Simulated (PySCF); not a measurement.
# C10H13N: NMR shifts in solvents

Aim: compute the NMR shifts of C10H13N (`CN1CCCc2ccccc21`), and see what a dielectric continuum does where one was used.

The runs use PySCF 2.14.0, with density-fitted response routines of our own; the level of theory stands in each step. All values are computed, except where a source is named. Atoms are numbered from 0 throughout.

## Step 1: The molecule as given

24 atoms, charge 0, multiplicity 1; geometry from: GFN2-xTB.

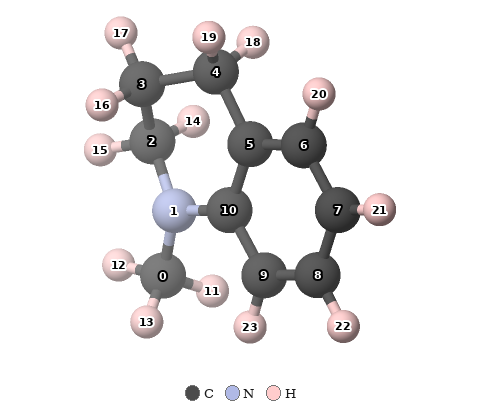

As it starts; carbon dark grey, nitrogen light blue, hydrogen pink, atoms numbered; sticks join atoms by distance.

## Step 2: Geometry optimisation at PBE0-D3(BJ)/def2-SVP

The job: settings as JSON, then the geometry in Å.

```
{"job": {"xc": "PBE0", "basis": "def2-SVP", "d3": "d3bj", "grid": 1, "kind": "geom"}, "charge": 0, "multiplicity": 1}
C     -2.130327    -1.501282    -0.005799
N     -1.255182    -0.368201     0.162343
C     -1.822222     0.930805    -0.118617
C     -0.985139     2.010949     0.552833
C      0.411423     1.988520    -0.049326
C      0.962843     0.587307    -0.053090
C      2.331175     0.401651    -0.147384
C      2.893836    -0.862045    -0.170794
C      2.060610    -1.962618    -0.093126
C      0.692202    -1.801362    -0.000220
C      0.110020    -0.528744     0.022208
H     -2.030826    -1.966212    -0.994977
H     -3.161107    -1.173066     0.116119
H     -1.924970    -2.253812     0.757224
H     -1.872854     1.122154    -1.202983
H     -2.842555     0.951047     0.274952
H     -0.929056     1.800071     1.622217
H     -1.453084     2.986806     0.415608
H      0.373482     2.363740    -1.077936
H      1.079503     2.646896     0.510133
H      2.967820     1.274020    -0.207022
H      3.963469    -0.983412    -0.248275
H      2.474735    -2.960532    -0.109701
H      0.074469    -2.682915     0.053170
```

What it wrote:

```text
step   0  E = -442.83093183  max force = 0.011988
step   1  E = -442.83312305  max force = 0.002749
step   2  E = -442.83316702  max force = 0.000815
step   3  E = -442.83316382  max force = 0.001809
step   4  E = -442.83317753  max force = 0.000321
optimisation converged
```

Wall time 6.8 min (1 thread, shared host).

Along the way:

```
step  energy from step 0 (eV)  largest force component (eV/Å)
   0                   0.0000                          0.6164
   1                  -0.0596                          0.1414
   2                  -0.0608                          0.0419
   3                  -0.0607                          0.0930
   4                  -0.0611                          0.0165
```

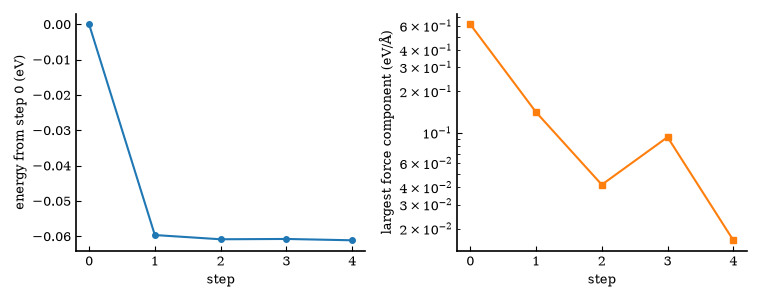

Energy and largest force along the relaxation.

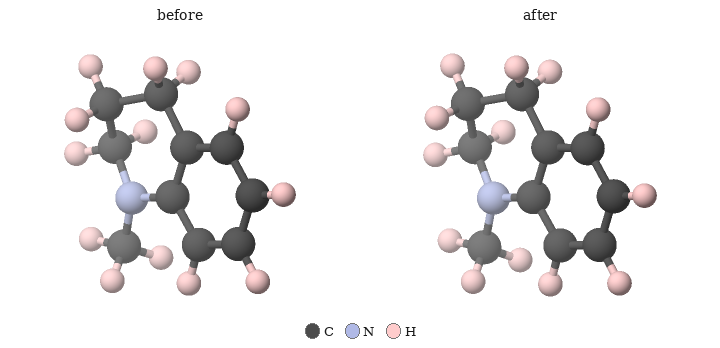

Before and after, at one scale.

Close pairs (by a distance rule), those that changed most:

```csv
bond,before (Å),after (Å),change (Å)
C6–H20,1.082,1.094,+0.013
C7–H21,1.079,1.092,+0.012
C8–H22,1.081,1.093,+0.012
C5–C10,1.407,1.419,+0.012
C9–H23,1.078,1.089,+0.012
C0–H11,1.098,1.109,+0.011
C3–H16,1.091,1.103,+0.011
C0–H13,1.091,1.102,+0.011
```

The next job starts from the end point, and lists it.

```csv
at the end point,value
point group (found at 0.08 Å tolerance),C1
"rotational constants (GHz, main isotopes)","1.811, 1.083, 0.697"
dipole moment (D),2.03
```

## Step 3: NMR shieldings: PBE0/pcSseg-1 in chloroform

The job: settings as JSON, then the geometry in Å.

```
{"job": {"kind": "nmr", "xc": "PBE0", "basis": "pcSseg-1", "solvent": "chloroform", "pop": true}, "charge": 0, "multiplicity": 1}
C     -2.117617    -1.504719    -0.119384
N     -1.255927    -0.361922    -0.015018
C     -1.838646     0.938506    -0.253110
C     -0.995178     2.031327     0.375423
C      0.406707     1.998695    -0.208323
C      0.975100     0.602769    -0.201943
C      2.351642     0.402228    -0.279906
C      2.918255    -0.870767    -0.303368
C      2.073374    -1.975038    -0.246080
C      0.694721    -1.808024    -0.164231
C      0.114993    -0.523527    -0.130082
H     -2.064934    -2.004162    -1.107817
H     -3.155971    -1.186047     0.043258
H     -1.881089    -2.259271     0.648635
H     -1.958552     1.139917    -1.339992
H     -2.850532     0.944334     0.181095
H     -0.955038     1.863011     1.464356
H     -1.469652     3.010746     0.210996
H      0.378811     2.378919    -1.245893
H      1.075900     2.676727     0.344433
H      2.998931     1.283423    -0.325101
H      4.000910    -0.995757    -0.367157
H      2.485829    -2.986964    -0.268343
H      0.060693    -2.693146    -0.126462
```

Method: GIAO PBE0/pcSseg-1 NMR shielding, non-relativistic, IEF-PCM chloroform.

What it wrote:

```text
coarse grid: 19984 points
cycle   1  E = -442.9501230090  dE =  1.790e+00  |g| = 4.207e-01  |ddm| = 4.712e+00
cycle   2  E = -442.9492256071  dE =  8.974e-04  |g| = 4.458e-01  |ddm| = 9.672e-01
cycle   3  E = -443.0003353878  dE = -5.111e-02  |g| = 7.895e-02  |ddm| = 4.613e-01
cycle   4  E = -443.0014495266  dE = -1.114e-03  |g| = 4.393e-02  |ddm| = 1.240e-01
cycle   5  E = -443.0019347158  dE = -4.852e-04  |g| = 5.793e-03  |ddm| = 5.367e-02
cycle   6  E = -443.0019410316  dE = -6.316e-06  |g| = 2.535e-03  |ddm| = 8.002e-03
final grid: 192912 points
cycle   7  E = -443.0668239928  dE = -6.103e-05  |g| = 9.736e-03  |ddm| = 6.601e-02
cycle   8  E = -443.0668157268  dE =  8.266e-06  |g| = 1.136e-02  |ddm| = 2.338e-02
cycle   9  E = -443.0668489778  dE = -3.325e-05  |g| = 1.698e-03  |ddm| = 1.309e-02
cycle  10  E = -443.0668497096  dE = -7.318e-07  |g| = 3.240e-04  |ddm| = 1.882e-03
cycle  11  E = -443.0668497332  dE = -2.368e-08  |g| = 1.229e-04  |ddm| = 3.898e-04
cycle  12  E = -443.0668497368  dE = -3.556e-09  |g| = 3.406e-05  |ddm| = 1.577e-04
cycle  13  E = -443.0668497370  dE = -2.478e-10  |g| = 1.086e-05  |ddm| = 4.463e-05
converged SCF energy = -443.0668497370

GIAO shielding tensors (ppm)
atom      isotropic    diamagn.    paramagn.     s11        s22        s33       span
  0 C      145.676     244.216     -98.539    122.956    132.368    181.705     58.749
  1 N      187.975     332.836    -144.862    144.599    189.032    230.294     85.695
  2 C      132.280     245.260    -112.980    114.343    124.408    158.088     43.745
  3 C      160.525     247.577     -87.052    152.583    162.655    166.337     13.754
  4 C      154.433     244.990     -90.556    147.569    152.372    163.359     15.790
  5 C       59.253     261.228    -201.975    -24.698     31.109    171.349    196.047
  6 C       50.063     248.627    -198.564    -54.006     43.883    160.313    214.319
  7 C       64.736     255.411    -190.675    -39.522     59.577    174.152    213.673
  8 C       51.843     253.303    -201.461    -58.019     40.787    172.760    230.779
  9 C       70.901     255.353    -184.452    -20.288     59.374    173.618    193.906
 10 C       34.836     250.285    -215.449    -42.660      0.161    147.007    189.667
 11 H       28.618      28.898      -0.280     25.109     25.271     35.473     10.364
 12 H       28.570      28.955      -0.385     23.554     27.691     34.465     10.911
 13 H       28.089      29.773      -1.683     23.729     25.591     34.948     11.219
 14 H       28.075      30.213      -2.138     23.300     26.876     34.049     10.749
 15 H       28.170      30.530      -2.360     22.593     28.632     33.284     10.691
 16 H       29.371      30.733      -1.362     25.395     27.956     34.762      9.367
 17 H       29.475      28.453       1.022     24.161     27.624     36.642     12.482
 18 H       28.471      29.496      -1.025     23.834     27.238     34.340     10.506
 19 H       28.589      30.084      -1.495     22.807     28.198     34.761     11.954
 20 H       24.118      31.431      -7.313     20.255     23.625     28.472      8.217
 21 H       24.486      29.336      -4.850     21.076     25.939     26.443      5.367
 22 H       24.022      29.435      -5.413     20.546     24.878     26.644      6.098
 23 H       24.753      33.080      -8.327     19.753     24.276     30.232     10.479
```

Wall time 3.1 min (1 thread, shared host).

Shifts follow as δ = σ(reference) − σ, with reference shieldings (ppm) from runs at the same level and on the same kind of geometry: ¹H TMS 31.25, ¹³C TMS 185.2, ¹⁵N NH3 267.8. The references are single molecules in the same continuum, so shifts against H2O, NH3, PH3, H3PO4 or CFCl3 are not on the usual liquid scales and can be off by tens of ppm. Atoms listed in one row are averaged.

```
        atoms                                 environment  σ (ppm)  δ (ppm)
          C10            aromatic carbon bearing nitrogen     34.8    150.3
           C6                                 aromatic CH     50.1    135.1
           C8                                 aromatic CH     51.8    133.3
           C5                 substituted aromatic carbon     59.3    125.9
           C7                                 aromatic CH     64.7    120.4
           C9                                 aromatic CH     70.9    114.3
           C2                         sp3 CH2 bonded to N    132.3     52.9
           C0                   methyl carbon bonded to N    145.7     39.5
           C4                 sp3 CH2 on an aromatic ring    154.4     30.7
           C3                           sp3 CH2 in a ring    160.5     24.6
          H22                  hydrogen on an aromatic CH    24.02     7.22
          H20                  hydrogen on an aromatic CH    24.12     7.13
          H21                  hydrogen on an aromatic CH    24.49     6.76
          H23                  hydrogen on an aromatic CH    24.75     6.49
     H14, H15          hydrogen on an sp3 CH2 bonded to N    28.12     3.12
H11, H12, H13     hydrogen on a methyl carbon bonded to N    28.43     2.82
     H18, H19  hydrogen on an sp3 CH2 on an aromatic ring    28.53     2.72
     H16, H17            hydrogen on an sp3 CH2 in a ring    29.42     1.82
           N1                       aniline-type nitrogen    188.0     79.8
```

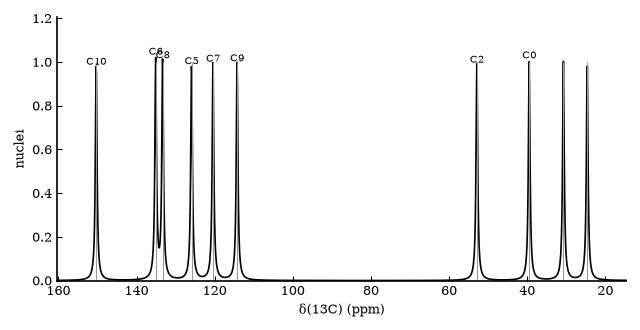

¹³C lines at the computed shifts, without couplings. Lines are broadened to a width of 0.50 ppm (Lorentzian).

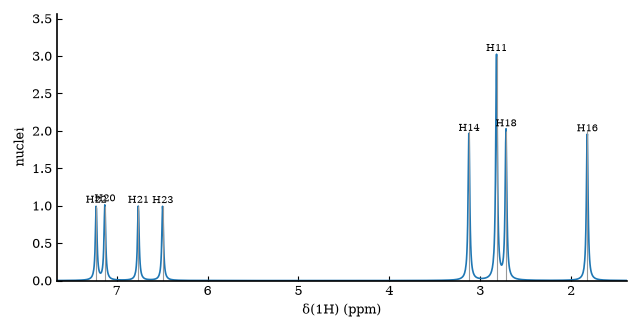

¹H lines at the computed shifts, without couplings. Lines are broadened to a width of 0.02 ppm (Lorentzian).

The run also stored atomic charges by several schemes (e):

| atoms | Mulliken | IAO | Hirshfeld | ESP fit |
| --- | --- | --- | --- | --- |
| C0 | -0.07 | -0.30 | -0.06 | -0.41 |
| N1 | -0.78 | -0.18 | -0.06 | -0.07 |
| C2 | 0.02 | -0.14 | -0.02 | -0.09 |
| C3 | -0.22 | -0.25 | -0.07 | -0.08 |
| C4 | -0.09 | -0.26 | -0.07 | -0.19 |
| C5 | -0.37 | -0.05 | -0.02 | 0.09 |
| C6 | -0.07 | -0.16 | -0.07 | -0.27 |
| C7 | -0.10 | -0.20 | -0.09 | -0.20 |
| C8 | -0.09 | -0.15 | -0.07 | -0.18 |
| C9 | -0.18 | -0.22 | -0.09 | -0.32 |
| C10 | 0.42 | 0.09 | 0.04 | 0.15 |

Hirshfeld charges:

C0 -0.06; N1 -0.06; C2 -0.02; C3 -0.07; C4 -0.07; C5 -0.02; C6 -0.07; C7 -0.09; C8 -0.07; C9 -0.09; C10 0.04; H11 0.04; H12 0.05; H13 0.05; H14 0.03; H15 0.05; H16 0.04; H17 0.05; H18 0.04; H19 0.05; H20 0.05; H21 0.04; H22 0.05; H23 0.04

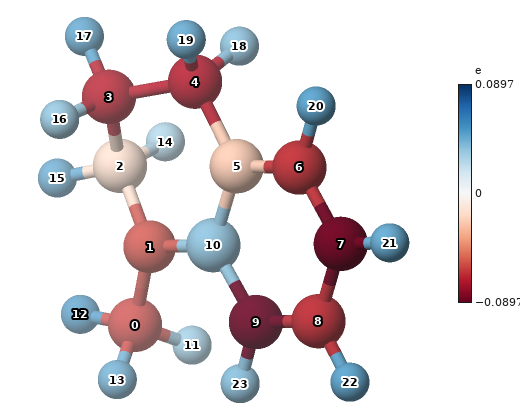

Hirshfeld charges, as colours on the atoms.

Mayer bond orders: C0–N1 0.99, N1–C2 0.96, C2–C3 1.04, C3–C4 1.04, C4–C5 1.05, C5–C6 1.49, C6–C7 1.42, C7–C8 1.42, C8–C9 1.48, C9–C10 1.35, C10–N1 0.95, C10–C5 1.23.

Ring of atoms N1, C2, C3, C4, C5, C10: NICS(0) 0.0, NICS(1) -1.0, NICS(1)zz 5.1 ppm (means of both faces).

Ring of atoms C5, C6, C7, C8, C9, C10: NICS(0) -8.2, NICS(1) -10.3, NICS(1)zz -24.1 ppm (means of both faces).

(Part 1 of 2 ends here.)
